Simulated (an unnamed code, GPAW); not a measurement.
# Screening of a field by 2H-NbSSe under Y2NS2 MXene, AA

Wanted: the out-of-plane polarisability of 2H-NbSSe under Y2NS2 MXene, AA.

Calculated with GPAW 26.7.0 and the unnamed code; unnamed-code plane waves; layer without images along its normal, relaxation of atoms and in-plane cell, with D3(BJ) dispersion, in the first sound run; inputs show where later runs differ.

### Step 1. The starting structure

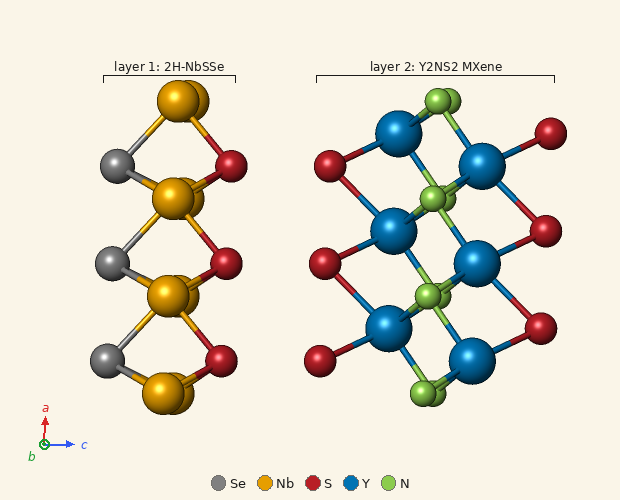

Start, viewed from the side, with the c axis across the page; selenium grey, niobium orange, sulfur red, yttrium blue, nitrogen green. 3×1×1 cells are drawn. Bonds to atoms that aren't drawn are left out. Some periodic images of atoms are drawn too.

The cell holds 8 atoms: 1 Se, 1 Nb, 3 S, 2 Y and 1 N. Cell: a = 3.406 Å, b = 3.406 Å, c = 27.024 Å, α = 90.0°, β = 90.0°, γ = 120.0°. Regions: layer 1: 2H-NbSSe, 3 atoms (1 Se, 1 Nb and 1 S); layer 2: Y2NS2 MXene, 5 atoms (2 S, 2 Y and 1 N). Vacuum lies along c.

### Step 2. Relaxing the atoms

Forces are removed first; all later runs use this geometry.

Contents of input.yaml:

```yaml
crystal:
  lattice:
    - [3.40563, 0.0, 0.0]
    - [-1.702815, 2.9493620959, 0.0]
    - [0.0, 0.0, 27.0238291964]
  atoms:
    - { symbol: Se, position: [0.3333333333, 0.6666666667, 0.2590306484] }
    - { symbol: Nb, position: [0.0, 0.0, 0.3273008784] }
    - { symbol: S, position: [0.3333333333, 0.6666666667, 0.3871684391] }
    - { symbol: S, position: [0.3333333333, 0.6666666667, 0.4981815741] }
    - { symbol: "Y", position: [0.6666666667, 0.3333333333, 0.5698408588] }
    - { symbol: "N", position: [0.0, 0.0, 0.6195754629] }
    - { symbol: "Y", position: [0.3333333333, 0.6666666667, 0.6693100669] }
    - { symbol: S, position: [0.6666666667, 0.3333333333, 0.7409693516] }
  periodic: [true, true, false]
kpoints:
  mp_grid: { grid: [9, 9, 1] }
hamiltonian:
  xc: pbe
  dispersion: d3bj
scf:
  occupations: { method: fermi_dirac, width: 0.05 }
relax:
  f_tol: 0.01
  max_steps: 90
  cell: {}
```

Command:

```console
$ dft run input.yaml --threads 4 --pin off --max-ram 8192MiB --backend cpu --events-out ev --progress --plain --runs-dir out
```

Numbers of over 12 decimals in the logs are rounded to 6 here.

Log:

```text
Warning: crystal.periodic: the lattice vector that does not repeat stood 0.000° off the slab's normal, 27.024 Å along it as the deck builds it. The run solves the slab on a vector along the normal, 49.848 Å long, with every atom where it was (on the deck's vector they left 14.00 Å outside them, and the widest stretch free of ions among them is 3.00 Å). A fractional position that the run reports is one of the run's ce [...]
crystal.periodic: the lattice vector that does not repeat stood 0.000° off the slab's normal, 27.024 Å along it as the deck builds it. The run solves the slab on a vector along the normal, 49.848 Å long, with every atom where it was (on the deck's vector they left 14.00 Å outside them, and the widest stretch free of ions among them is 3.00 Å). A fractional position that the run reports is one of the run's cell, which [...]
Engine: dft, x86_64-unknown-linux-gnu
Pseudopotentials: kind: paw
Pseudopotential: Se, paw, valence charge 16, recommended cutoff 420 eV (normal), Se.paw
Pseudopotential: Nb, paw, valence charge 13, recommended cutoff 420 eV (normal), Nb.paw
Pseudopotential: S, paw, valence charge 6, recommended cutoff 420 eV (normal), S.paw
Pseudopotential: Y, paw, valence charge 11, recommended cutoff 420 eV (normal), Y.paw
Pseudopotential: N, paw, valence charge 5, recommended cutoff 420 eV (normal), N.paw
Functional definition: PBE
  parameter kappa = 0.804
  parameter beta = 0.066725
  exchange = pbe_x(kappa = kappa, mu = beta*pi^2/3)
  correlation = pbe_c(beta = beta)
Crystal: 8 atoms, lattice volume = 500.692 Å³
Basis set: ecut = 420 eV, 9791 PW (Γ), exchange–correlation on 48×48×720 points (8 copies of the dense FFT grid, shifted against one another)
Bands: 45, of which v1, the nominal top of the filled ones, is band 37 counted from 1 (36 counted from 0)
Symmetry: 6 space group operations
Space group: P3m1 (ITA 156), of the structure as read, at distance tolerance 7.9e-5 Å
k-points: 12 of 81 (time reversal used)
Non-local potential: Se, projectors of the file, l = 0: 2, l = 1: 2, l = 2: 3, l = 3: 1
Non-local potential: Nb, projectors of the file, l = 0: 3, l = 1: 2, l = 2: 2, l = 3: 1
Non-local potential: S, projectors of the file, l = 0: 2, l = 1: 2, l = 2: 2
Non-local potential: Y, projectors of the file, l = 0: 3, l = 1: 2, l = 2: 2, l = 3: 1
Non-local potential: N, projectors of the file, l = 0: 2, l = 1: 2, l = 2: 1
PAW form: soft (Blöchl's): semilocal exchange-correlation on the pseudo side does not see the compensation charge
PAW one-centre angular grid: Se, 590 points (default); XC on 64 Gauss nodes
PAW one-centre angular grid: Nb, 590 points (default); XC on 64 Gauss nodes
PAW one-centre angular grid: S, 110 points (default); XC on 64 Gauss nodes
PAW one-centre angular grid: Y, 590 points (default); XC on 64 Gauss nodes
PAW one-centre angular grid: N, 110 points (default); XC on 64 Gauss nodes
Initial density: superposition of atomic densities (neutral atoms: chi_scale 0, normalization atom), corrected by the library's trained network
Initial wavefunctions: pseudopotential atomic-orbital guess
Functional: x = pbe(κ = 0.804, μ = 0.219515), c = pbe(β = 0.066725)
SCF iter   1: F=—  HF=-20820.308893 eV  |F-HF|=—  |Δ(HF+E_count)|=         —  Δρ=8.92e-3  dr2=2.84e1  ethr=1.77e-3  ⟨swp⟩=12.3  Hψ=3357  notcnv=0  defer=6
preconditioner: auto → LDOS  [metal: Δε(μ)=0.089 eV  Ē_g=7.229 eV  σ=0.050 eV  W_gap=0.41  n_scr=30 (ndim 8)  ℏωp=10.5 eV  f_vac=0.667  D(μ)=5.08/eV (n_scr^D=20)  β→1.0]
SCF iter   2: F=—  HF=-20820.139594 eV  |F-HF|=—  |Δ(HF+E_count)|=   1.69e-1  Δρ=4.64e-3  dr2=1.28e0  ethr=1.77e-3  ⟨swp⟩=3.3  Hψ=902  notcnv=0  defer=21
SCF iter   3: F=—  HF=-20820.089912 eV  |F-HF|=—  |Δ(HF+E_count)|=   4.97e-2  Δρ=8.81e-4  dr2=3.72e-2  ethr=1.73e-3  ⟨swp⟩=2.2  Hψ=738  notcnv=0  defer=21
SCF iter   4: F=—  HF=-20820.092495 eV  |F-HF|=—  |Δ(HF+E_count)|=   2.58e-3  Δρ=3.45e-4  dr2=7.86e-4  ethr=5.03e-5  ⟨swp⟩=3.0  Hψ=946  notcnv=0  defer=21
SCF iter   5: F=—  HF=-20820.092752 eV  |F-HF|=—  |Δ(HF+E_count)|=   2.57e-4  Δρ=1.97e-4  dr2=1.32e-3  ethr=1.06e-6  ⟨swp⟩=3.0  Hψ=1174  notcnv=0  defer=21
SCF iter   6: F=—  HF=-20820.092740 eV  |F-HF|=—  |Δ(HF+E_count)|=   1.14e-5  Δρ=5.65e-5  dr2=5.67e-5  ethr=1.06e-6  ⟨swp⟩=3.0  Hψ=791  notcnv=0  defer=21
SCF iter   7: F=—  HF=-20820.092438 eV  |F-HF|=—  |Δ(HF+E_count)|=   3.02e-4  Δρ=2.19e-5  dr2=1.23e-5  ethr=7.66e-8  ⟨swp⟩=3.0  Hψ=929  notcnv=0  defer=21
SCF iter   8: F=—  HF=-20820.092439 eV  |F-HF|=—  |Δ(HF+E_count)|=   4.73e-7  Δρ=8.52e-6  dr2=1.26e-6  ethr=1.66e-8  ⟨swp⟩=2.8  Hψ=868  notcnv=0  defer=21
SCF iter   9: F=—  HF=-20820.092439 eV  |F-HF|=—  |Δ(HF+E_count)|=   2.69e-7  Δρ=2.68e-6  dr2=4.10e-7  ethr=1.70e-9  ⟨swp⟩=3.1  Hψ=987  notcnv=0  defer=21
SCF iter  10: F=-20820.092439 eV  HF=-20820.092439 eV  |F-HF|=3.87e-8  |Δ(HF+E_count)|=   4.50e-8  Δρ=1.03e-6  dr2=5.91e-8  ethr=1.35e-10  ⟨swp⟩=5.0  Hψ=2516  notcnv=0
SCF 1 converged in 10 iterations: F = -20820.092439 eV  dr2 = 5.91e-8
  greatest PAW one-centre occupation: 1.000 electrons in one spin orbital (limit 2), on the Se atom at site 0 (counted from 0), in its partial waves of l = 2
relax step   1: F+E_penalty+E_count = -20820.09243895 eV  Δ(F+E_penalty+E_count) = +0.000e0 eV  max|allowed force component| = 2.223e0 eV/Å  Δτ_max = 0.0000 Å  P = +4.150 N/m  Ω = 500.692 Å³  fix = [c, alpha, beta]  reactions: c +0.000 N/m  (10 SCF iters, dr2 threshold 1.00e-7 eV, accepted)
Crystal: 8 atoms, lattice volume = 511.445 Å³
Basis set: ecut = 420 eV, 9935 PW (Γ), exchange–correlation on 48×48×720 points (8 copies of the dense FFT grid, shifted against one another)
Initial density: handed on by an earlier stage of this run
Initial wavefunctions: those handed on with the density
SCF iter   1: F=—  HF=-20820.741798 eV  |F-HF|=—  |Δ(HF+E_count)|=         —  Δρ=1.08e-2  dr2=1.31e1  ethr=3.10e-3  ⟨swp⟩=12.9  Hψ=2701  notcnv=0  defer=7
preconditioner: auto → LDOS  [metal: Δε(μ)=0.019 eV  Ē_g=7.497 eV  σ=0.050 eV  W_gap=0.09  n_scr=30 (ndim 8)  ℏωp=10.4 eV  f_vac=0.673  D(μ)=6.71/eV (n_scr^D=24)  β→1.0]
SCF iter   2: F=—  HF=-20820.576678 eV  |F-HF|=—  |Δ(HF+E_count)|=   1.65e-1  Δρ=4.84e-3  dr2=6.85e-1  ethr=3.10e-3  ⟨swp⟩=3.0  Hψ=969  notcnv=0  defer=22
SCF iter   3: F=—  HF=-20820.518202 eV  |F-HF|=—  |Δ(HF+E_count)|=   5.85e-2  Δρ=2.56e-3  dr2=7.84e-2  ethr=9.26e-4  ⟨swp⟩=3.0  Hψ=1032  notcnv=0  defer=22
SCF iter   4: F=—  HF=-20820.510216 eV  |F-HF|=—  |Δ(HF+E_count)|=   7.99e-3  Δρ=9.68e-4  dr2=1.69e-2  ethr=1.06e-4  ⟨swp⟩=2.5  Hψ=801  notcnv=0  defer=22
[...]
relax step  14: F+E_penalty+E_count = -20821.12947175 eV  Δ(F+E_penalty+E_count) = -2.441e-2 eV  max|allowed force component| = 4.516e-1 eV/Å  Δτ_max = 0.0475 Å  P = +0.748 N/m  Ω = 557.429 Å³  energy of the carried Pulay correction = -6.313e-3 eV  fix = [c, alpha, beta]  reactions: c +0.000 N/m  (15 SCF iters, accepted)
relax step  15: F+E_penalty+E_count = -20821.13976438 eV  Δ(F+E_penalty+E_count) = -1.029e-2 eV  max|allowed force component| = 1.133e-1 eV/Å  Δτ_max = 0.0379 Å  P = -0.367 N/m  Ω = 564.116 Å³  energy of the carried Pulay correction = -7.013e-3 eV  fix = [c, alpha, beta]  reactions: c -0.000 N/m  (9 SCF iters, dr2 threshold 8.00e-7 eV, accepted)
relax step  16: F+E_penalty+E_count = -20821.14067656 eV  Δ(F+E_penalty+E_count) = -9.122e-4 eV  max|allowed force component| = 8.073e-2 eV/Å  Δτ_max = 0.0178 Å  P = +0.083 N/m  Ω = 562.266 Å³  energy of the carried Pulay correction = -6.820e-3 eV  fix = [c, alpha, beta]  reactions: c +0.000 N/m  (7 SCF iters, dr2 threshold 8.00e-7 eV, accepted)
relax step  17: F+E_penalty+E_count = -20821.14117955 eV  Δ(F+E_penalty+E_count) = -5.030e-4 eV  max|allowed force component| = 1.980e-2 eV/Å  Δτ_max = 0.0107 Å  P = +0.151 N/m  Ω = 562.034 Å³  energy of the carried Pulay correction = -6.796e-3 eV  fix = [c, alpha, beta]  reactions: c +0.000 N/m  (8 SCF iters, dr2 threshold 4.07e-7 eV, accepted)
relax step  18: F+E_penalty+E_count = -20821.14119406 eV  Δ(F+E_penalty+E_count) = -1.451e-5 eV  max|allowed force component| = 6.282e-3 eV/Å  Δτ_max = 0.0011 Å  P = -0.016 N/m  Ω = 562.568 Å³  energy of the carried Pulay correction = -6.852e-3 eV  fix = [c, alpha, beta]  reactions: c -0.000 N/m  (7 SCF iters, dr2 threshold 2.45e-8 eV, accepted)
relax step  19: F+E_penalty+E_count = -20821.15512853 eV  Δ(F+E_penalty+E_count) = -1.393e-2 eV  max|allowed force component| = 6.307e-3 eV/Å  Δτ_max = 0.0000 Å  P = +0.190 N/m  Ω = 562.568 Å³  fix = [c, alpha, beta]  reactions: c +0.000 N/m  stress off target by 1.90e-1 N/m on what of the cell is left free  SCF on the basis re-selected at this cell (its energy is not comparable with the rows above)  (12 SCF iters)
relax step  20: F+E_penalty+E_count = -20821.15515232 eV  Δ(F+E_penalty+E_count) = -2.380e-5 eV  max|allowed force component| = 5.594e-3 eV/Å  Δτ_max = 0.0032 Å  P = +0.020 N/m  Ω = 563.373 Å³  energy of the carried Pulay correction = -9.030e-5 eV  fix = [c, alpha, beta]  reactions: c +0.000 N/m  (8 SCF iters, dr2 threshold 1.70e-8 eV, accepted)
iter 1 solved again at ethr=8.79e-8 eV; its pass at ethr=3.10e-3 eV (dr2=6.51e-5 eV) is discarded
SCF iter   1: F=—  HF=-20821.153697 eV  |F-HF|=—  |Δ(HF+E_count)|=         —  Δρ=4.21e-5  dr2=2.14e-7  ethr=8.79e-8  ⟨swp⟩=6.8  Hψ=6193  notcnv=0
preconditioner: auto → Resta (q_TF=auto, 1.945 Å⁻¹)  ε∞=2.6  [insulator: Δε(μ)=0.588 eV  Ē_g=7.882 eV  σ=0.050 eV  W_gap=0.99  n_scr=30 (ndim 8)  ℏωp=9.9 eV  f_vac=0.706  D(μ)=0.02/eV (n_scr^D=0)  ε∞_Penn≈2.6  vacuum switching on, ρ_ref=4.5e-3 e/Å³]
SCF iter   2: F=—  HF=-20821.154700 eV  |F-HF|=—  |Δ(HF+E_count)|=   1.00e-3  Δρ=2.11e-5  dr2=5.51e-8  ethr=2.89e-10  ⟨swp⟩=4.1  Hψ=1484  notcnv=0
SCF iter   3: F=—  HF=-20821.155244 eV  |F-HF|=—  |Δ(HF+E_count)|=   5.44e-4  Δρ=1.47e-6  dr2=4.49e-8  ethr=7.45e-11  ⟨swp⟩=4.0  Hψ=1059  notcnv=0
SCF iter   4: F=—  HF=-20821.155251 eV  |F-HF|=—  |Δ(HF+E_count)|=   6.66e-6  Δρ=5.85e-7  dr2=1.09e-8  ethr=6.07e-11  ⟨swp⟩=2.4  Hψ=663  notcnv=0
SCF iter   5: F=—  HF=-20821.155252 eV  |F-HF|=—  |Δ(HF+E_count)|=   1.83e-6  Δρ=2.20e-7  dr2=5.04e-10  ethr=1.47e-11  ⟨swp⟩=2.2  Hψ=675  notcnv=0
SCF iter   6: F=—  HF=-20821.155253 eV  |F-HF|=—  |Δ(HF+E_count)|=   4.09e-7  Δρ=1.03e-7  dr2=1.17e-10  ethr=1.00e-12  ⟨swp⟩=3.2  Hψ=1056  notcnv=0
SCF iter   7: F=—  HF=-20821.155253 eV  |F-HF|=—  |Δ(HF+E_count)|=   3.42e-8  Δρ=5.71e-8  dr2=5.73e-11  ethr=1.00e-12  ⟨swp⟩=1.9  Hψ=668  notcnv=0
SCF iter   8: F=—  HF=-20821.155253 eV  |F-HF|=—  |Δ(HF+E_count)|=   1.27e-9  Δρ=2.44e-8  dr2=1.54e-11  ethr=1.00e-12  ⟨swp⟩=1.5  Hψ=579  notcnv=0
SCF iter   9: F=-20821.155253 eV  HF=-20821.155253 eV  |F-HF|=4.25e-9  |Δ(HF+E_count)|=   4.00e-9  Δρ=2.23e-8  dr2=7.79e-12  ethr=1.00e-12  ⟨swp⟩=9.2  Hψ=3070  notcnv=0
SCF 21 converged in 9 iterations: F = -20821.155253 eV  dr2 = 7.79e-12
relax step  21: F+E_penalty+E_count = -20821.15525283 eV  Δ(F+E_penalty+E_count) = -1.005e-4 eV  max|allowed force component| = 5.574e-3 eV/Å  Δτ_max = 0.0000 Å  P = +0.021 N/m  Ω = 563.373 Å³  fix = [c, alpha, beta]  reactions: c +0.000 N/m  stress off target by 2.06e-2 N/m on what of the cell is left free  SCF on the basis re-selected at this cell (its energy is not comparable with the rows above)  (9 SCF iters)
basis re-selected at this cell: Δ(F+E_penalty+E_count) = -1.005e-4 eV, ΔP = +0.000 N/m vs the last step (what re-selecting the basis moved, of the pressure what is left beyond the Pulay correction that the steps carried, after the strain that the cell walked since its last selection, with what the two solves' SCF thresholds leave and, on support functions, any second-order correction that the steps lacked; it is no m [...]
SCF converged after 9 iterations
Free energy (F): -20821.155253 eV
Harris-Foulkes:  -20821.155253 eV  (|F-HF|=4.25e-9)
Internal energy: -20821.154793 eV  (E = F + TS)
E sigma→0 (E₀):  -20821.155023 eV
Entropy (-TS):   -0.000460 eV (-0.058 meV/atom)
Fermi energy:    -5.863261 eV
--- Per-component energies (eV) ---
  E_band       = -1856.669122
  E_kinetic    = 1580.639954
  E_local      = -354976.421491  (includes V_loc(G=0)·N_el)
  E_nonlocal   = -245.690199
  E_hartree    = 176433.867719
  E_xc         = -982.669925
  E_vxc        = -1054.414742  (∫ρ·V_xc dr)
  E_paw        = -12563.268223  (= ΣΔE_a)
  E_vpaw       = -28.518304  (= ΣTr[D̂ρ^β])
  E_aug_tail   = -0.000474  (compensation charges beyond the density's cutoff)
  E_ewald      = 169934.992397
  E_disp       = -2.604549  (pairwise vdW)
  E_smearing   = -0.000460  (= −TS)
  E_closure    = -0.000000  (closes the sum)
  Σ components = -20821.155253   (vs F -20821.155253, Δ=0.00e0)
--- Forces (eV/Å), atoms counted from 1 ---
  atom   1  Se     0.00000000    -0.00000000     0.00019988
  atom   2  Nb     0.00000000    -0.00000000     0.00557424
  atom   3  S      0.00000000    -0.00000000    -0.00206361
  atom   4  S      0.00000000     0.00000000    -0.00342432
  atom   5  Y     -0.00000000    -0.00000000     0.00144732
  atom   6  N     -0.00000000     0.00000000    -0.00049746
  atom   7  Y      0.00000000    -0.00000000    -0.00276895
  atom   8  S      0.00000000    -0.00000000     0.00153305
  max |Σ_I F_I| component: 1.46e-7 eV/Å
--- 2D stress c σ (N/m, compression-positive) ---
        0.020570       0.000000      -0.000000
        0.000000       0.020570      -0.000000
       -0.000000      -0.000000       0.000000
  P = ½ c Tr σ = 0.0206 N/m
--- Relaxed structure (19 steps of the walk, 17 accepted, 2 SCFs on fresh bases) ---
  F+E_penalty+E_count = -20821.15525283 eV   max|allowed force component| = 5.574e-3 eV/Å   (the final SCF, on the basis selected at the relaxed cell)
  cell:  # Å, volume = 563.3734 Å³
    - [3.612522, 7.65653257240846e-18, 0]
    - [-1.806261, 3.128536, 0]
    - [0, 0, 49.847658]
  atoms:
    - { symbol: Se, position: [0.333333, 0.666667, 0.162527] }
    - { symbol: Nb, position: [1.0609262672585342e-17, -2.3129646347434505e-17, 0.195355] }
    - { symbol: S, position: [0.333333, 0.666667, 0.221993] }
    - { symbol: S, position: [0.333333, 0.666667, 0.264466] }
    - { symbol: Y, position: [0.666667, 0.333333, 0.300021] }
    - { symbol: N, position: [-4.108767151367975e-17, -2.3129646347434843e-17, 0.321992] }
    - { symbol: Y, position: [0.333333, 0.666667, 0.355762] }
    - { symbol: S, position: [0.666667, 0.333333, 0.385094] }
```

The job ended after 2.3 min (4 threads of Intel Xeon Platinum 8375C at 2.90GHz (Ice Lake), shared host; peak memory 1.2 GiB; 8.5 min of CPU time).

The steps of the relaxation:

| step | energy less that of the first step (eV) | largest force component (eV/Å) | volume (Å³) |
| --- | --- | --- | --- |
| 1 | 0.0000 | 2.2225 | 500.69 |
| 2 | -0.4163 | 1.2914 | 511.45 |
| 3 | -0.5233 | 0.8752 | 547.68 |
| 4 | -0.6484 | 0.1935 | 533.52 |
| 5 | -0.6536 | 0.1390 | 534.25 |
| 6 | -0.6804 | 0.2541 | 538.78 |
| 7 | -0.6891 | 0.2449 | 540.72 |
| 8 | -0.7743 | 0.3185 | 547.47 |
| 9 | -0.8973 | 0.8643 | 553.40 |
| 10 | -0.9457 | 1.7011 | 564.91 |
| 11 | -0.2198 | 2.7610 | 588.55 |
| 12 | -1.0126 | 0.9115 | 565.15 |
| 13 | -0.9840 | 0.9074 | 554.32 |
| 14 | -1.0370 | 0.4516 | 557.43 |
| 15 | -1.0473 | 0.1133 | 564.12 |
| 16 | -1.0482 | 0.0807 | 562.27 |
| 17 | -1.0487 | 0.0198 | 562.03 |
| 18 | -1.0488 | 0.0063 | 562.57 |
| 19* | -1.0627 | 0.0063 | 562.57 |
| 20 | -1.0627 | 0.0056 | 563.37 |
| 21* | -1.0628 | 0.0056 | 563.37 |

Relaxation steps marked * repeat the geometry before them on a plane-wave basis chosen anew for their cell, so energy and pressure can jump there. Relaxation steps 11, 13 were tried and not accepted.

The run keeps the 6 symmetry operations that it works with, so distortions that break them were not tested.

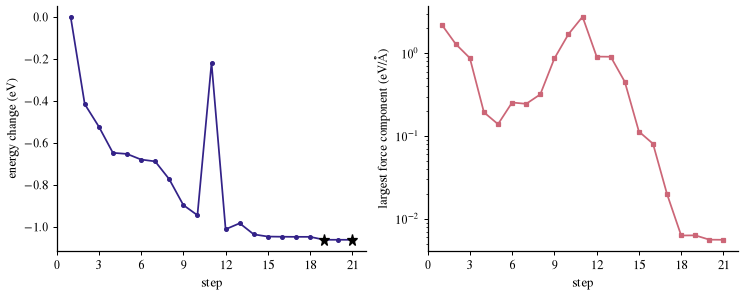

Energy and largest force along the relaxation. Stars mark steps on a basis chosen anew.

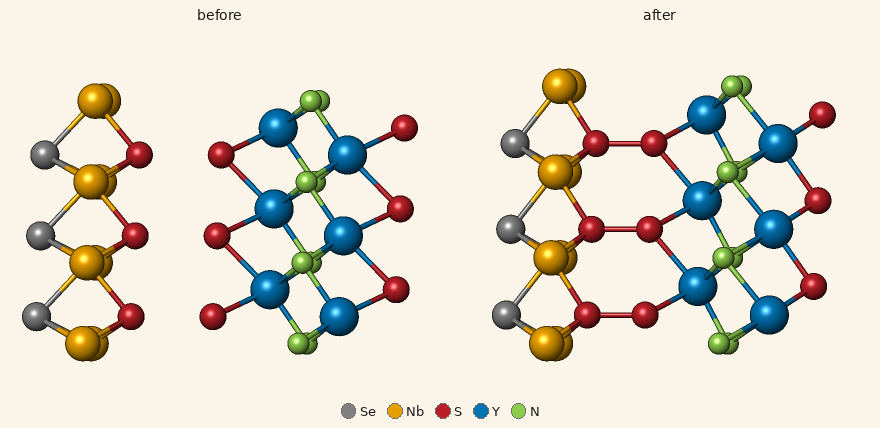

The structure before and after the relaxation, drawn at the same scale. Bonds to atoms that aren't drawn are left out.

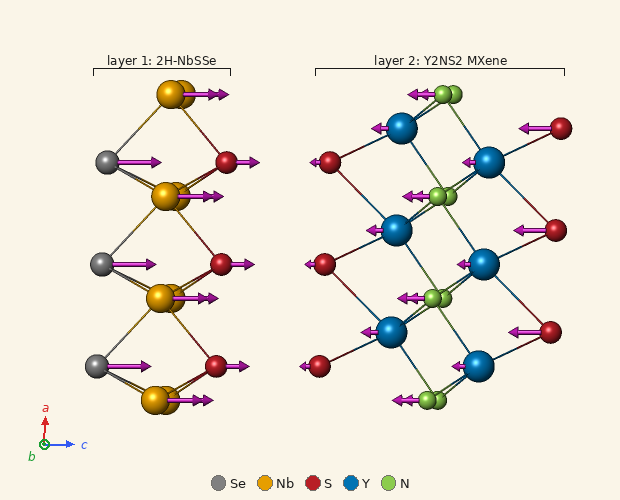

Displacements in the relaxation, exaggerated, measured against the changing cell; the longest in the cell stands for 1.10 Å. Bonds to atoms that aren't drawn are left out. 3×1×1 cells are drawn. Some periodic images of atoms are drawn too.

| cell as run | before | after | change |
| --- | --- | --- | --- |
| a (Å) | 3.406 | 3.613 | +6.1 % |
| b (Å) | 3.406 | 3.613 | +6.1 % |

The atoms that moved most (Å, along periodic axes as changes of fractional coordinates times the final cell, across vacuum about the mean position):

| atom | dx | dy | dz | length |
| --- | --- | --- | --- | --- |
| Se1 | 0.000 | 0.000 | 1.102 | 1.102 |
| Nb2 | 0.000 | 0.000 | 0.893 | 0.893 |
| S8 | 0.000 | 0.000 | -0.828 | 0.828 |
| N6 | 0.000 | 0.000 | -0.693 | 0.693 |
| S3 | 0.000 | 0.000 | 0.603 | 0.603 |
| Y5 | 0.000 | 0.000 | -0.444 | 0.444 |
| Y7 | 0.000 | 0.000 | -0.353 | 0.353 |
| S4 | 0.000 | 0.000 | -0.280 | 0.280 |

Final coordinates:

```cif
data_structure
_symmetry_space_group_name_H-M 'P 1'
_symmetry_Int_Tables_number 1
_cell_length_a 3.6125
_cell_length_b 3.6125
_cell_length_c 49.8477
_cell_angle_alpha 90.000
_cell_angle_beta 90.000
_cell_angle_gamma 120.000
_cell_volume 563.37
loop_
_atom_site_label
_atom_site_type_symbol
_atom_site_fract_x
_atom_site_fract_y
_atom_site_fract_z
_atom_site_occupancy
Se1 Se 0.33333 0.66667 0.16253 1
Nb2 Nb 0.00000 0.00000 0.19535 1
S3 S 0.33333 0.66667 0.22199 1
S4 S 0.33333 0.66667 0.26447 1
Y5 Y 0.66667 0.33333 0.30002 1
N6 N 0.00000 0.00000 0.32199 1
Y7 Y 0.33333 0.66667 0.35576 1
S8 S 0.66667 0.33333 0.38509 1
```

Numbers from this step:

| Quantity | Value |
| --- | --- |
| free energy | -20821.1553 eV |
| gap by band count | 0.5884 eV |
| symmetry operations | 6 |

The relaxation lowered the energy of the cell by 1.06 eV.

(Continued in part 2 of 3.)

[Logs are printed without paths, hosts, clocks, repeated set-up lines and the standing remarks that a program may print on its own settings, such as how far it seeks lower states.]

[Hosts, paths, dates, database ids (printed as entryN), source tags and the programs' standing remarks are cut or masked in the printed files.]
